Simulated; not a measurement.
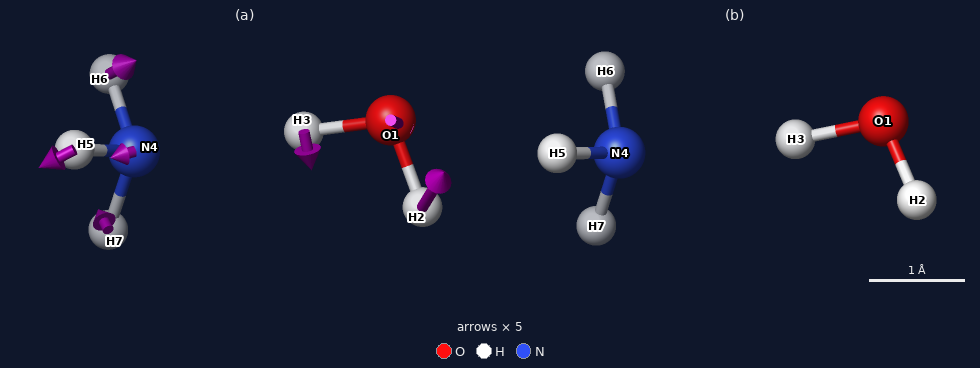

The structure of NH$_{5}$O before (left) and after (right) a relaxation, at one scale. The purple arrows give the displacements, magnified 5 times.

Style: ball-and-stick. Shown at a tilt.

Computed with RKS PBE0-D4/def2-TZVP. Set-up: force threshold 0.005 eV/Å; at most 200 steps.

### What changed between the two?

The largest move after the best rigid fit is that of H2, 0.19 Å. By element the largest moves are H 0.19 Å, O 0.17 Å, N 0.06 Å. Some distances before and after: O1–H3 0.992 → 0.975 Å, N4–H5 1.029 → 1.013 Å, O1–H2 0.974 → 0.958 Å. Among the angles between lasting bonds that change: H2–O1–H3 101.8° → 105.4°. The energy falls by 3.53 kJ/mol in 18 accepted moves (24 points after the start). The largest force component goes from 0.89 to 0.00067 eV/Å. The line search rejected the trial steps at points 6, 8, 10, 12, 22, 23 of the run, counted from 0. The forces were under the threshold at step 5 (counted from 0), but the run went on from there.

The PBE0-D4/def2-TZVP relaxation behind this (7 atoms in its input) needed 17 s on 2 threads (processor not recorded). The program was a development build.
